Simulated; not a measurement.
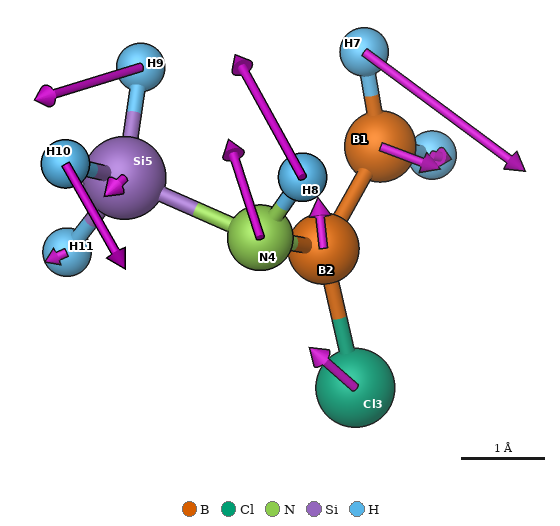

A relaxation of B$_{2}$SiNH$_{6}$Cl (coarse preliminary run). The starting structure is drawn; purple arrows show the displacements, at their true length. The two geometries are superimposed by the best rigid fit.

A ball-and-stick model, seen at a tilt.

The start comes from a force field.

These are results of RKS PBE-D4/def2-SVP, not measurements.

Input file:
```yaml
crystal:
  periodic: [false, false, false]
  atoms:
    - {symbol: B, position_ang: [0.350800, 0.986500, 1.599000]}
    - {symbol: B, position_ang: [0.822400, -0.297100, 0.723900]}
    - {symbol: Cl, position_ang: [2.538600, -0.850000, 0.909200]}
    - {symbol: N, position_ang: [-0.075600, -1.153200, -0.067100]}
    - {symbol: Si, position_ang: [-0.613500, -0.307700, -1.582900]}
    - {symbol: H, position_ang: [1.063700, 1.661300, 2.247500]}
    - {symbol: H, position_ang: [-0.804100, 1.362400, 1.539700]}
    - {symbol: H, position_ang: [-0.972300, -1.276100, 0.507200]}
    - {symbol: H, position_ang: [-1.284900, 0.980400, -1.186500]}
    - {symbol: H, position_ang: [-1.533600, -1.140900, -2.320300]}
    - {symbol: H, position_ang: [0.573900, -0.022500, -2.349100]}
basis:
  gaussian: {orbitals: def2-SVP}
hamiltonian: {xc: pbe, dispersion: d4}
relax: {f_tol: 0.03, max_steps: 200}
```

Run as
```bash
dft run in.yaml --threads 4 --pin off --events-out ev --progress --plain --max-ram 10444MiB
```

> Atoms of which element are displaced furthest, and by how much?

Hydrogen: up to 2.46 Å, against 1.48 Å for nitrogen.

> Describe the change and its energy.

H7 moves most after the best rigid fit: 2.46 Å. By element the largest moves are H 2.46 Å, N 1.48 Å, Cl 0.85 Å, B 0.79 Å, Si 0.39 Å. Among the contacts that change: B2–N4 1.471 → 1.405 Å, Si5–H10 1.444 → 1.501 Å, B1–B2 1.624 → 1.673 Å, N4–H8 1.072 → 1.025 Å. Among the angles between lasting bonds that change: B2–N4–Si5 111.0° → 126.4°, B1–B2–Cl3 117.5° → 103.2°, B1–B2–N4 124.9° → 138.9°. Among other motions, groups turn about B1–B2 by about 90°. Over 20 accepted moves (22 points after the start) the energy falls by 1.526 eV. Largest force component: 2.7 eV/Å at the start, 0.03 eV/Å at the end. The line search rejected the trial steps at points 12, 20 of the run, counted from 0. The run took 51 s on 4 threads of Arm Neoverse N1, with other jobs on the host.
